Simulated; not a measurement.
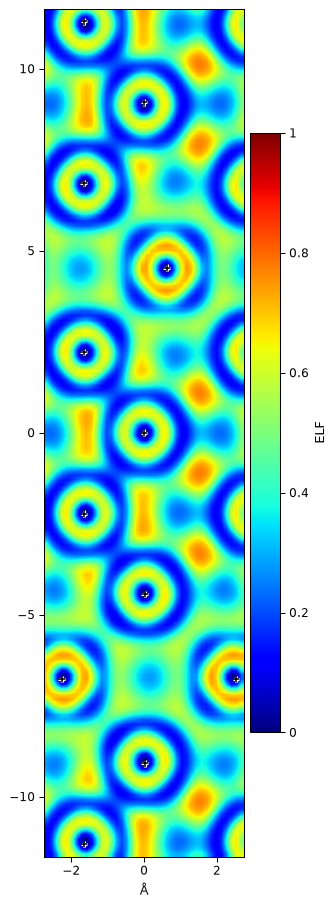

The electron localisation function on a plane through atoms (crosses mark nuclei in the plane).

All numbers below come from DFT PBE, scalar-relativistic, plane waves, PAW.

Candidates:
A. Sc2AlN2, a = 3.20 Å, b = 3.20 Å, c = 12.19 Å, α = 90.00°, β = 90.00°, γ = 90.00°. Space group I4/mmm; a cell that goes back to a database of computed crystals (as listed there, or changed since), not necessarily the ambient phase; a generated structure, not necessarily the stable one; computed without spin polarisation.
B. AlB2Sb3, a = 12.21 Å, b = 7.05 Å, c = 6.67 Å, α = 90.00°, β = 90.00°, γ = 90.00°. Space group Cmc2₁; a generated structure, not necessarily the stable one; changed on purpose from its base cell (volume × 1.10, shape and atoms relaxed); computed pressure about −6 GPa in this cell.
C. TaTi4, a = 2.86 Å, b = 4.79 Å, c = 22.60 Å, α = 90.00°, β = 90.00°, γ = 90.00°. Space group Cmcm; a generated structure, not necessarily the stable one; changed on purpose from its base cell (volume × 0.88, shape and atoms relaxed); computed pressure about 20 GPa in this cell; computed without spin polarisation.

Which system is this?

Answer. Candidate C: TaTi4 on the (100) plane of the conventional cell, which holds Ti and Ta. Ti–Ti (2.77 Å): the ELF is about 0.20 at the midpoint; no localised pair shows between them.

Wall time of the runs: PBE single point (5 atoms), 94 s; PBE fixed-volume relaxation (2 runs, 10 to 12 atoms), 3.8 to 5.8 min each. They ran on one thread of Intel Xeon at 2.7 GHz. Launch command: `dft run input.yaml --threads 1 --pin off --max-ram 2560MiB --backend cpu --events-out ev --progress --plain --runs-dir out`. Each time covers all that its run computed. The hosts were shared, so the times are rough. The program was a development build.
